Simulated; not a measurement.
# Electrostatic potential of Ag(533)

A slab of Ag(533) between vacuum on both sides (PBE, 20 × 8 k-points in the plane). The curve is the electrostatic potential energy of an electron, averaged over planes parallel to the surface; zero is the Fermi level.

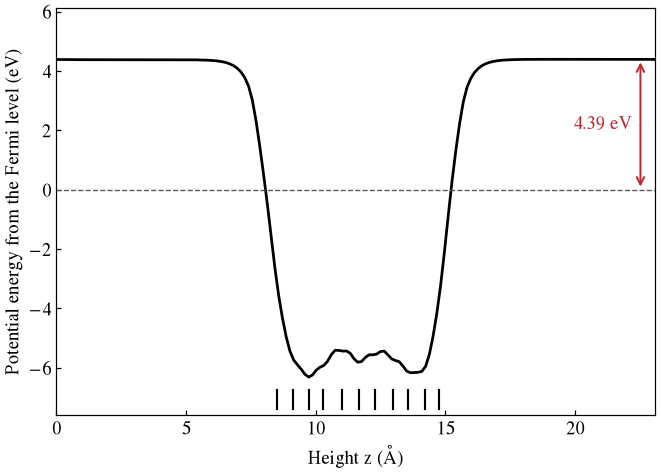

Away from the slab the potential is flat, and its height above the Fermi level is the work function: 4.39 eV on the upper face and 4.38 eV on the lower one. The ticks at the foot mark the 11 atomic layers, 6.2 Å from the first to the last. Near the lower face the layers keep the bulk's spacing, near the upper one they are relaxed. Near the atoms the curve depends on how their cores are smoothed; only its flat parts count here.

Unless a measurement is named, the values are calculated.

The run (SCF and DOS, PBE, Ag, 11 atoms, k-mesh 20×8×1, cutoff 420 eV) took 5.1 min on 4 threads of Arm Neoverse V1, shared host.
